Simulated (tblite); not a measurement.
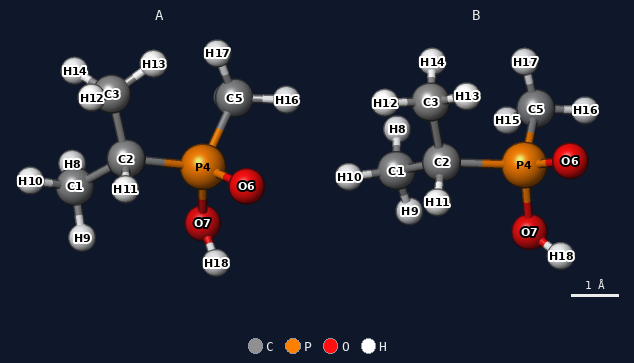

Two geometries of C$_{4}$H$_{11}$O$_{2}$P, drawn at one scale. One is the start of a relaxation, the other its converged end. A ball-and-stick model, seen from a free direction.

Level of theory: GFN2-xTB geometry optimisation, gas phase in tblite 0.8.0. 

### Which one is relaxed?

Structure B is the relaxed one. H13 moves most after the best rigid fit: 1.24 Å. Largest moves by element: H 1.24 Å, O 0.71 Å, C 0.57 Å, P 0.25 Å. Near-neighbour distances that change, for instance: P4–O7 1.693 → 1.620 Å, P4–C5 1.773 → 1.831 Å, C2–P4 1.795 → 1.847 Å, P4–O6 1.518 → 1.469 Å. Among the angles between lasting bonds that change: C2–P4–O6 107.0° → 114.6°, C2–P4–O7 110.3° → 103.4°, C2–P4–C5 115.5° → 109.0°. Groups turn about C2–P4 by about 40°, C2–C3 by about 35°, P4–C5 by about 25°. After 151 geometry steps the energy has fallen by 0.900 eV.

Cost: the GFN2-xTB geometry optimisation behind this (18 atoms in its input) took 1.5 s (wall time) on one thread of Intel Xeon Platinum 8259CL, with a peak memory of 0.18 GiB. The host was shared with other jobs.
